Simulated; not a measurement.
BrFH3NOSi

The calculation's input:

```
crystal:
  periodic: [false, false, false]
  atoms:
    - {symbol: N, position_ang: [-1.136136, 0.014838, 0.411751]}
    - {symbol: Si, position_ang: [0.361375, 0.118327, -0.367318]}
    - {symbol: O, position_ang: [1.477856, -0.801264, 0.365235]}
    - {symbol: F, position_ang: [0.091193, -0.334463, -1.863717]}
    - {symbol: Br, position_ang: [1.271588, 2.121401, -0.475509]}
    - {symbol: H, position_ang: [-1.213490, 0.265234, 1.384538]}
    - {symbol: H, position_ang: [-1.972677, 0.256037, -0.095934]}
    - {symbol: H, position_ang: [1.212592, -1.697309, 0.585155]}
basis:
  gaussian: {orbitals: def2-TZVPP}
hamiltonian: {xc: pbe0, dispersion: d4}
output: {orbitals: {seedname: orbitals}}
```

Run with:

```sh
dft run in.yaml --threads 4 --pin off --events-out ev --progress --plain --max-ram 10444MiB
```

Geometry: PBE0-D4/def2-TZVP.

All numbers below come from RKS PBE0-D4/def2-TZVPP.

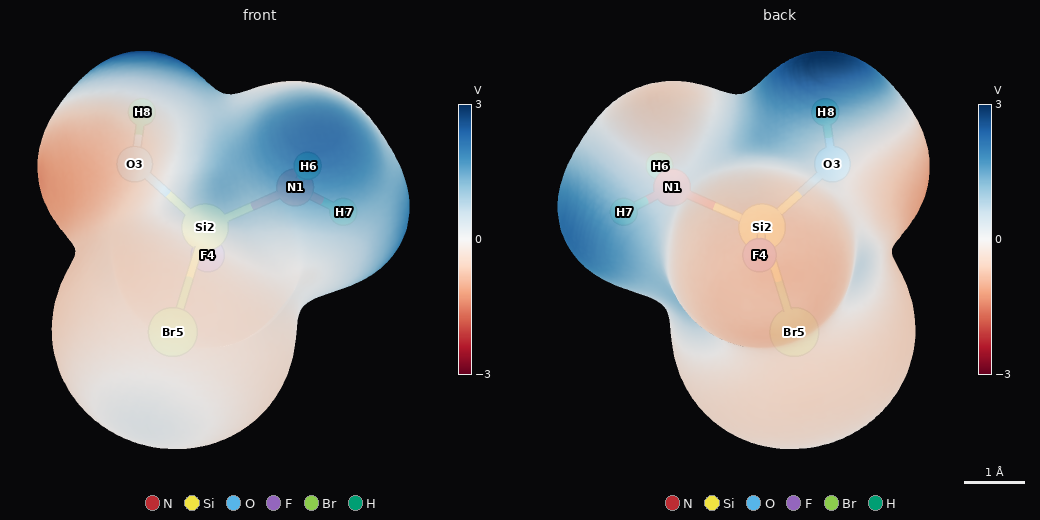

Figure 1. The electrostatic potential painted on the density surface at 0.002 e/bohr³, seen from the front and from behind; red is negative and blue positive.

Describe the electrostatic potential map.

Answer. The most negative region (about −1.2 V) lies over O3, the most positive (about +2.9 V) over H8. Br5 shows a σ-hole: about +0.3 V at the tip opposite its bond, against about −0.5 V on its flanks. O3 is a likely acceptor of a hydrogen bond.

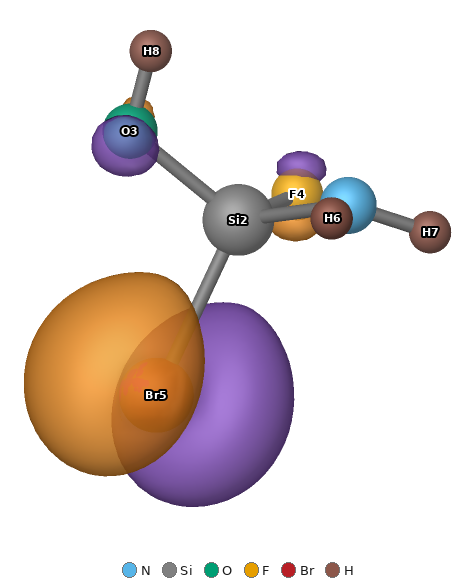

Figure 2. The HOMO−1 at ±0.15 Å⁻³ᐟ² (orange and purple are the two phases), seen at a tilt.

Where does this orbital lie, and at what energy?

Answer. By Hirshfeld shares it lies mainly on Br5 (about 90 %); largely a lone pair of Br5. Its energy is −8.58 eV.

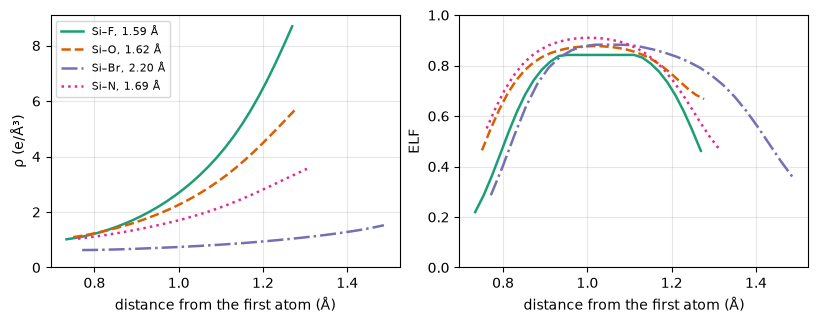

Figure 3. Electron density and ELF along straight lines between neighbouring atoms. The curves leave out the atomic cores.

What can be read from the curves?

Answer. Si–F (1.59 Å): ρ at the midpoint is about 1.2 e/Å³; the ELF peaks at about 0.85 in the valence shell of F, 0.6 Å from its nucleus, and is about 0.45 at the midpoint.
Si–O (1.62 Å): ρ at the midpoint is about 1.3 e/Å³; the ELF peaks at about 0.90 between the atoms, as expected for a short, strongly polar bond.
Si–Br (2.20 Å): ρ is about 0.83 e/Å³ halfway; the ELF peaks at about 0.90 between the atoms; a shared but strongly polarised pair.
Si–N (1.69 Å): ρ at the midpoint is about 1.2 e/Å³; the ELF peaks at about 0.90 between the atoms, as expected for a polar covalent bond.

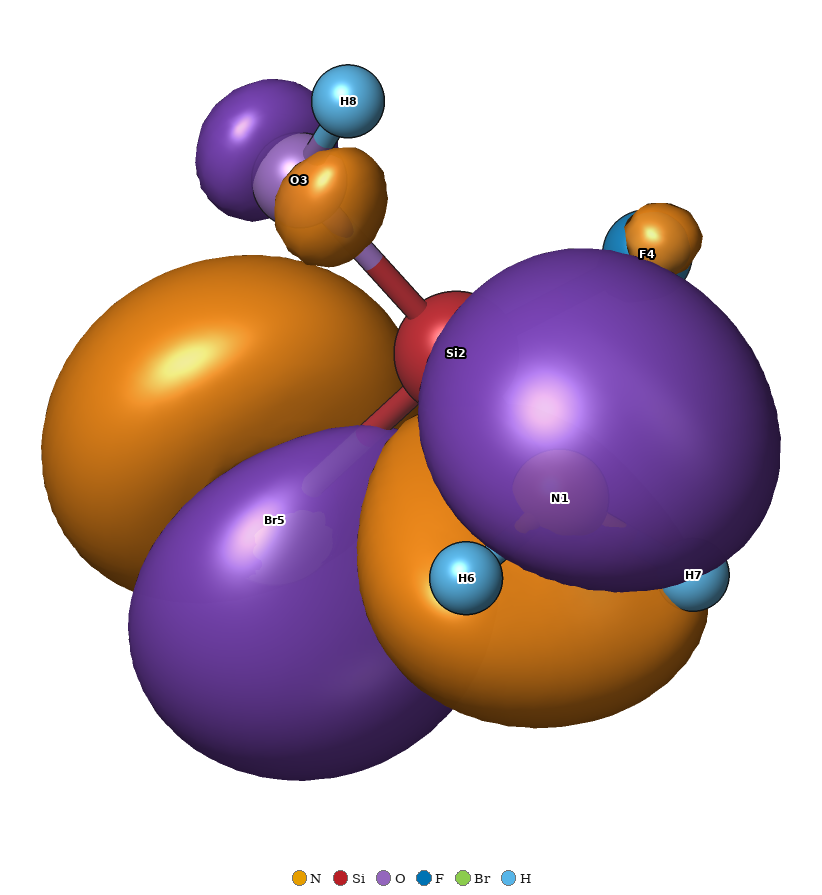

Figure 4. The HOMO at ±0.08 Å⁻³ᐟ² (orange and purple are the two phases), seen at an oblique angle.

Where does this orbital lie, and at what energy?

Answer. Its weight (Hirshfeld) is mainly on N1 (about 45 %) and Br5 (about 40 %); largely a combination of lone pairs on N1 and Br5. Its energy is −8.07 eV.

Timing: the PBE0-D4/def2-TZVPP single point behind this (8 atoms in its input) needed 3.1 s of wall time on 4 threads of Arm Neoverse V1. The host was shared, so the time is rough. The program was a development build.
